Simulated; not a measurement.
# Bands of AlGaN₂ along high-symmetry lines

Two layers of AlGaN₂, with a = 3.143 Å in the plane. These bands were calculated with the PBEsol functional (a plane-wave cutoff of 420 eV and 9 × 9 × 1 k-points). Dots are the computed points. Zero is the top of the valence band.

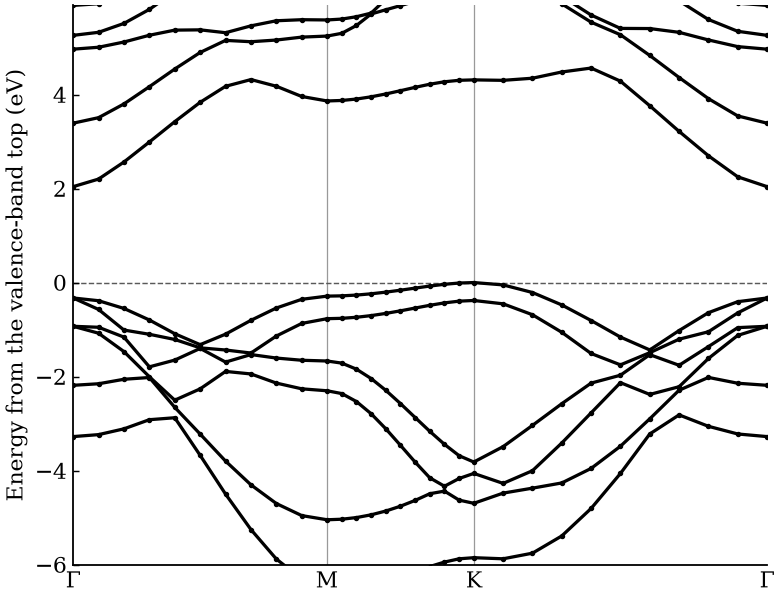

Along this path the valence-band top lies at K and the conduction-band bottom at Γ. The gap between them is 2.04 eV and indirect; the smallest vertical gap is 2.37 eV, at Γ. PBEsol as a rule gives too small a gap, so the measured one is probably larger.

| point | highest filled (eV) | lowest empty (eV) | difference (eV) |
| --- | --- | --- | --- |
| Γ | −0.33 | 2.04 | 2.37 |
| M | −0.29 | 3.86 | 4.15 |
| K | 0.00 | 4.31 | 4.31 |

The run (SCF and bands, PBEsol, AlGaN2, 4 atoms, k-mesh 9×9×1, cutoff 420 eV) took 2.6 s on 8 threads of Arm Neoverse V1, shared host.
